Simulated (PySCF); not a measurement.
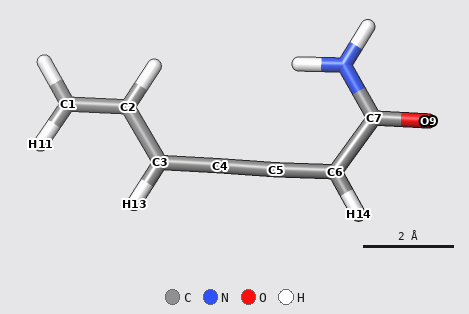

**Figure 1.** The input geometry (stick view, seen on its broad side; atoms are numbered from 1 in the order of the input). Bond lengths as drawn: C–C 1.25 to 1.48 Å, C–H 1.08 Å, C–N 1.36 Å, C–O 1.21 Å and H–N 1.00 to 1.01 Å.

# C$_{7}$H$_{7}$NO: NMR shielding calculation

The run: NMR shielding calculation of C$_{7}$H$_{7}$NO. Method and program: GIAO wB97X/cc-pVDZ NMR shielding, non-relativistic, IEF-PCM chloroform (PySCF 2.14.0).

The geometry comes from this level: GFN2-xTB. It belongs to a series of runs on one base structure; here: solvent chloroform; wB97X/cc-pVDZ; guess sap. Figures and captions count atoms from 1; the log counts them from 0 in places.

## Input file
```
{"job": {"kind": "nmr", "xc": "wB97X", "basis": "cc-pVDZ", "solvent": "chloroform", "pop": true, "scf": {"guess": "sap"}}, "charge": 0, "multiplicity": 1}
C     -1.771437     2.783415    -1.864558
C     -1.059247     1.826659    -1.268517
C     -1.643245     0.618129    -0.755205
C     -0.945433    -0.337146    -0.158233
C     -0.301656    -1.250789     0.408150
C      0.416269    -2.188421     0.997092
C      1.879943    -2.101754     1.194648
N      2.452597    -0.972533     0.705155
O      2.518232    -2.970763     1.752262
H     -1.314194     3.681314    -2.241918
H     -2.837764     2.694514    -1.993032
H      0.011150     1.936486    -1.150299
H     -2.713884     0.496763    -0.871210
H     -0.047122    -3.088190     1.375169
H      3.445155    -0.845788     0.800660
H      1.903039    -0.272952     0.239385
```

The first line tells a small driver script what to run in PySCF; the rest is the geometry in Å.

Launch command:
```bash
OMP_NUM_THREADS=1 python <driver script> task.json out
```

## Output
```
final grid: 138264 points
cycle   1  E = -399.0579296750  dE = -9.175e-01  |g| = 2.801e+00  |ddm| = 1.228e+01
cycle   2  E = -396.2299910354  dE =  2.828e+00  |g| = 3.721e+00  |ddm| = 9.320e+00
cycle   3  E = -400.4893540131  dE = -4.259e+00  |g| = 1.128e+00  |ddm| = 6.415e+00
cycle   4  E = -400.7321919606  dE = -2.428e-01  |g| = 3.144e-01  |ddm| = 1.786e+00
cycle   5  E = -400.7571864965  dE = -2.499e-02  |g| = 7.903e-02  |ddm| = 9.557e-01
cycle   6  E = -400.7590357899  dE = -1.849e-03  |g| = 3.037e-02  |ddm| = 2.059e-01
cycle   7  E = -400.7594055105  dE = -3.697e-04  |g| = 1.260e-02  |ddm| = 8.744e-02
cycle   8  E = -400.7594634984  dE = -5.799e-05  |g| = 5.641e-03  |ddm| = 3.566e-02
cycle   9  E = -400.7594812625  dE = -1.776e-05  |g| = 1.637e-03  |ddm| = 2.248e-02
cycle  10  E = -400.7594832447  dE = -1.982e-06  |g| = 9.221e-04  |ddm| = 6.978e-03
cycle  11  E = -400.7594836751  dE = -4.304e-07  |g| = 2.352e-04  |ddm| = 3.074e-03
cycle  12  E = -400.7594837397  dE = -6.461e-08  |g| = 1.543e-04  |ddm| = 1.399e-03
cycle  13  E = -400.7594837494  dE = -9.680e-09  |g| = 3.799e-05  |ddm| = 4.158e-04
cycle  14  E = -400.7594837509  dE = -1.565e-09  |g| = 1.436e-05  |ddm| = 2.276e-04
cycle  15  E = -400.7594837510  dE = -9.641e-11  |g| = 6.873e-06  |ddm| = 5.416e-05
converged SCF energy = -400.7594837510

GIAO shielding tensors (ppm)
atom      isotropic    diamagn.    paramagn.     s11        s22        s33       span
  0 C       73.257     253.288    -180.031    -34.364     73.950    180.185    214.549
  1 C       65.991     256.384    -190.393    -43.752     71.813    169.910    213.662
  2 C       81.263     271.786    -190.523     14.544     59.849    169.396    154.853
  3 C       37.973     248.464    -210.491     20.758     36.373     56.789     36.031
  4 C       31.421     259.581    -228.160      1.236     44.833     48.194     46.959
  5 C       97.883     269.246    -171.362     45.261     91.779    156.610    111.350
  6 C       41.151     251.337    -210.186    -41.755     44.286    120.921    162.676
  7 N      175.923     320.388    -144.465     85.451    194.434    247.884    162.434
  8 O      -11.072     397.660    -408.732   -265.832   -116.589    349.206    615.038
  9 H       25.834      29.203      -3.369     23.101     25.437     28.963      5.862
 10 H       25.803      29.983      -4.180     22.402     25.593     29.412      7.009
 11 H       25.110      35.535     -10.425     22.736     23.504     29.090      6.354
 12 H       25.076      31.654      -6.578     23.114     24.667     27.447      4.333
 13 H       26.325      31.257      -4.931     23.631     27.068     28.276      4.645
 14 H       27.287      29.695      -2.408     23.395     23.457     35.008     11.612
 15 H       26.089      37.316     -11.226     19.191     27.409     31.668     12.476
```

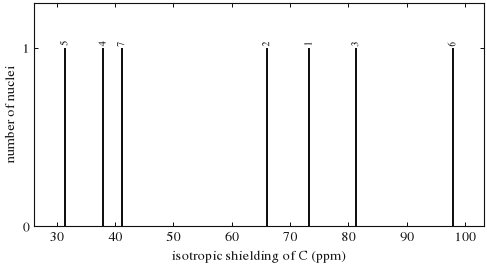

**Figure 2.** Isotropic shieldings of the carbon nuclei in this fixed geometry, labelled by atom number; shielding grows to the right, so chemical shift grows to the left. The least shielded is C5 (31.4 ppm), the most shielded C6 (97.9 ppm).

## Key numbers

| quantity | value |
| --- | --- |
| outcome | converged |
| total energy | −400.759484 hartree |
| HOMO | −8.57 eV |
| LUMO | −0.51 eV |
| dipole moment | 6.35 D |
| isotropic shielding, C | 31.4 to 97.9 ppm |
| isotropic shielding, N | 175.9 ppm |
| isotropic shielding, O | −11.1 ppm |
| isotropic shielding, H | 25.1 to 27.3 ppm |
| hardware | 1 CPU thread, shared host |
| wall time | 53 s |
| peak memory | 0.86 GiB |

## Notes

Settings chosen away from the usual ones: solvent chloroform; wB97X/cc-pVDZ; guess sap.

Hardware used: one thread of Intel Xeon at 2.7 GHz. The machine was shared with other jobs.
